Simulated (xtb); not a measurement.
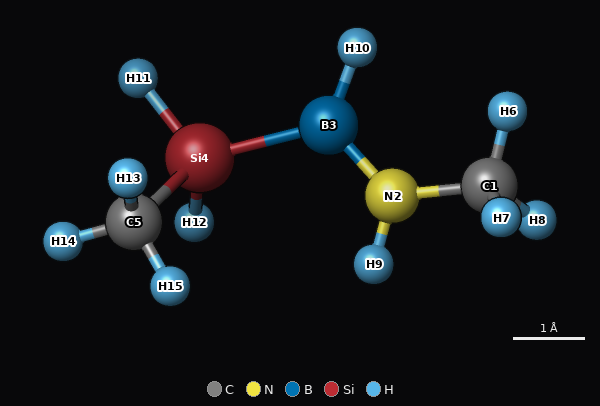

The structure as given in the input (ball-and-stick view, seen at a tilt; atoms are numbered from 1 in the order of the input).

**Single-point calculation of C2H10BNSi**

The run: single-point calculation of C2H10BNSi, SMILES CNB[SiH2]C. Method and program: PTB (xtb 6.7.1 later snapshot).

The geometry was optimised with GFN2-xTB.

## Input file (coord)
```
$coord
     -3.502153837724      2.548843699634      2.713760098530  c
     -2.026447809742      0.966953960710      1.043544560541  n
     -0.165880159220     -0.741906476528      1.683443620862  b
      1.568151429998     -2.676438007569     -0.968087796385  si
      3.399144866671     -0.507656026119     -3.207545534895  c
     -2.924559047732      2.211357511037      4.657419006753  h
     -3.220490158848      4.549043213505      2.274285390987  h
     -5.517886900340      2.126452116258      2.536957322310  h
     -2.523956006573      1.240170563808     -0.781590725145  h
      0.271043418055     -0.936926212589      3.858253828648  h
      3.418079922439     -4.583549612541     -0.110303313894  h
     -0.150819042006     -4.128919301479     -2.639210402914  h
      4.852986763390      0.539119966094     -2.203288380485  h
      4.321104448353     -1.569020704016     -4.701033885709  h
      2.160504981023      0.866458325402     -4.101253711014  h
$end
```

## File detailed.inp
```
$chrg 0
$spin 0
$end
```

Launch command:
```bash
xtb coord --input detailed.inp --scc --ptb | tee xtb.out
```

## Output
```
* xtb version 6.7.1
   ID    Z sym.   atoms
    1    6 c      1, 5
    2    7 n      2
    3    5 b      3
    4   14 si     4
    5    1 h      6-15

           -------------------------------------------------
          |                Calculation Setup                |
           -------------------------------------------------

          program call               : xtb coord --input detailed.inp --scc --ptb
          coordinate file            : coord
          omp threads                :                     1

           -------------------------------------------------
          |                      P T B                      |
           -------------------------------------------------

                              @@@ @

          ...................................................
          :                      SETUP                      :
          :.................................................:
          :  # atomic orbitals                 115          :
          :  # shells                           55          :
          :  # electrons                        30          :
          :  # open shells                       0          :
          :  max. iterations                     2          :
          :  Hamiltonian                       PTB          :
          :  PC potential                    false          :
          :  electronic temp.          300.0000000     K    :
          :  -> integral cutoff          0.2500000E+02      :
          :  verbosity level                     2          :
          ...................................................

          --- Calculation progress: ---
              1st iteration...
              2nd iteration...
          --- Two-step SCF done. ---

           -------------------------------------------------
          |                Property Printout                |
           -------------------------------------------------

    * Orbital Energies and Occupations

         #    Occupation            Energy/Eh            Energy/eV
      -------------------------------------------------------------
         1        2.0000           -1.0924200             -29.7263
       ...           ...                  ...                  ...
         3        2.0000           -0.8072899             -21.9675
         4        2.0000           -0.7208055             -19.6141
         5        2.0000           -0.6605149             -17.9735
         6        2.0000           -0.5946275             -16.1806
         7        2.0000           -0.5438721             -14.7995
         8        2.0000           -0.5241420             -14.2626
         9        2.0000           -0.4940699             -13.4443
        10        2.0000           -0.4884797             -13.2922
        11        2.0000           -0.4655398             -12.6680
        12        2.0000           -0.4047675             -11.0143
        13        2.0000           -0.3740317             -10.1779
        14        2.0000           -0.3652839              -9.9399
        15        2.0000           -0.3568915              -9.7115 (HOMO)
        16                          0.0544338               1.4812 (LUMO)
        17                          0.1357300               3.6934
        18                          0.1741976               4.7402
        19                          0.2291592               6.2357
        20                          0.2390455               6.5048
        21                          0.2576386               7.0107
        22                          0.2680696               7.2945
        23                          0.2784522               7.5771
        24                          0.2823997               7.6845
        25                          0.3080391               8.3822
        26                          0.3269157               8.8958
       ...                                ...                  ...
       115                        335.0978603            9118.4769
      -------------------------------------------------------------
                  HL-Gap            0.4113253 Eh           11.1927 eV
             Fermi-level            0.0000000 Eh            0.0000 eV

    * Atomic partial charges (q)     Shell populations (p)
    ------------------------------------------------------------------------------------
      #  sym   q                     1          2          3          4          5
    ------------------------------------------------------------------------------------
      1  c    -0.11465               0.53929    0.26493    2.20189    0.81559    0.29296
      2  n    -0.01535               0.74006    0.28507    2.79287    1.03637    0.16098
      3  b    -0.15741               0.55833    0.21701    1.60951    0.47446    0.29811
      4  si    0.49715               0.65699    0.17935    1.87814    0.46561    0.32275
      5  c    -0.30849               0.56673    0.29528    2.22638    1.06091    0.15919
      6  h     0.05686               0.67185    0.13541    0.13589
      7  h     0.05605               0.67696    0.12964    0.13735
      8  h     0.05525               0.67730    0.12980    0.13765
      9  h     0.03866               0.60954    0.11384    0.23796
     10  h    -0.04181               0.74516    0.19658    0.10007
     11  h    -0.06752               0.77569    0.22472    0.06711
     12  h    -0.06973               0.77649    0.22546    0.06778
     13  h     0.02561               0.67502    0.13783    0.16154
     14  h     0.02466               0.67736    0.13642    0.16155
     15  h     0.02072               0.67568    0.14101    0.16259
    ------------------------------------------------------------------------------------
      total:   0.00000

Wiberg/Mayer (AO) data.
largest (>0.10) Wiberg bond orders for each atom

 ---------------------------------------------------------------------------
     #   Z sym  total        # sym  WBO       # sym  WBO       # sym  WBO
 ---------------------------------------------------------------------------
     1   6      3.967 --     6      1.003     8      1.002     7      1.001
                             2      0.940
     2   7      3.479 --     3      1.486     9      1.092     1      0.940
     3   5      3.518 --     2      1.486    10      1.020     4      0.892
     4  14      3.504 --    11      0.922    12      0.917     3      0.892
                             5      0.874
     5   6      4.013 --    14      1.031    15      1.026    13      1.024
                             4      0.874
     6   1      1.000 --     1      1.003
     7   1      0.999 --     1      1.001
     8   1      1.001 --     1      1.002
     9   1      1.166 --     2      1.092
    10   1      1.068 --     3      1.020
    11   1      1.013 --     4      0.922
    12   1      1.020 --     4      0.917
    13   1      1.061 --     5      1.024
    14   1      1.059 --     5      1.031
    15   1      1.065 --     5      1.026
 ---------------------------------------------------------------------------

Topologies differ in total number of bonds
Writing topology from bond orders to xtbtopo.mol

 --------------------------------------
    Molecular dipole moment (a.u.)
    X        Y        Z
 --------------------------------------
   -0.5669   0.7590  -0.0535
 --------------------------------------
    Total dipole moment (a.u. / Debye):
    0.9488   2.4116

 --------------------------------------
    Molecular quadrupole tensor: (a.u.)
         X         Y         Z
    X    1.9815
    Y   -1.3693   -1.7254
    Z    2.7911   -0.7670   -0.2560

------------------------------------------------------------------------
------------------------------------------------------------------------
 total:
 *  cpu-time:     0 d,  0 h,  0 min,  0.035 sec
 * ratio c/w:     0.998 speedup
 SCF:
 *  cpu-time:     0 d,  0 h,  0 min,  0.033 sec
 * ratio c/w:     0.998 speedup
```

## Standard error
```
normal termination of xtb
```

## Summary

```json
{"quantity": "outcome", "value": "converged"}
{"quantity": "electrons treated", "value": "30"}
{"quantity": "HOMO", "value": "−9.71 eV"}
{"quantity": "LUMO", "value": "1.48 eV"}
{"quantity": "dipole moment", "value": "2.41 D"}
{"quantity": "hardware", "value": "1 thread of Arm Neoverse N1, 98 GiB of memory available, shared host"}
{"quantity": "peak memory", "value": "0.071 GiB"}
```
